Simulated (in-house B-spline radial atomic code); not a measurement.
The Sg³⁺ ion; electrons: [Rn] 5f14 6d3 (open shells shared over both j by 2j + 1). The calculation used an in-house B-spline radial code at this level: Dirac-Hartree-Fock, average of configuration, Fermi nucleus, basis-set limit. One electron is taken from each of the shells shown in turn, and the ion is relaxed; bars are coloured by l. Wanted, and plotted below: the relaxation energy, Koopmans' value −ε less the difference of self-consistent energies.

Among the shells shown the largest bar is that of 1s. 1s: −ε = 166.1 keV, relaxed 166.0 keV, relaxation 122.1 eV; 2s: −ε = 33.11 keV, relaxed 33.04 keV, relaxation 73.2 eV; 2p1/2: −ε = 32.10 keV, relaxed 32.01 keV, relaxation 80.4 eV; 2p3/2: −ε = 24.12 keV, relaxed 24.05 keV, relaxation 70.5 eV; 3s: −ε = 8848 eV, relaxed 8805 eV, relaxation 43.0 eV; 3p1/2: −ε = 8374 eV, relaxed 8329 eV, relaxation 45.1 eV; 3p3/2: −ε = 6455 eV, relaxed 6416 eV, relaxation 39.6 eV; 4s: −ε = 2514 eV, relaxed 2492 eV, relaxation 22.0 eV.

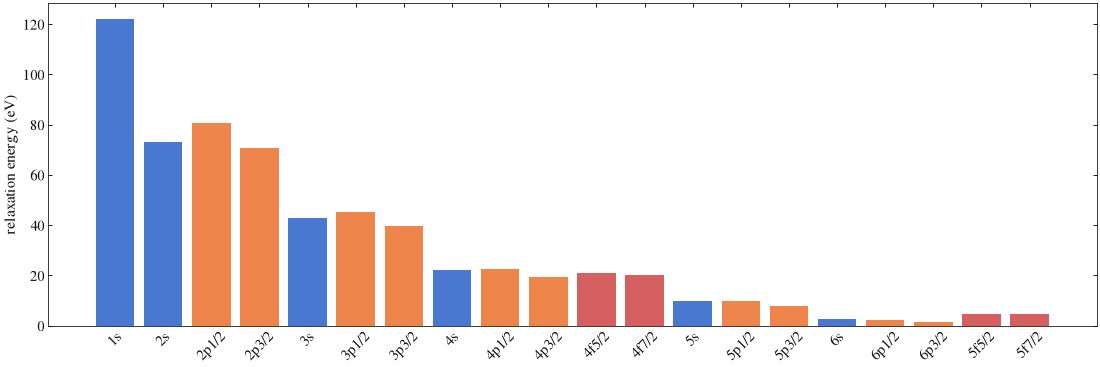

Timing: 21 timed runs behind this needed 1.8 to 2.2 s of wall time each (median 1.9 s), on one thread (processor not recorded).
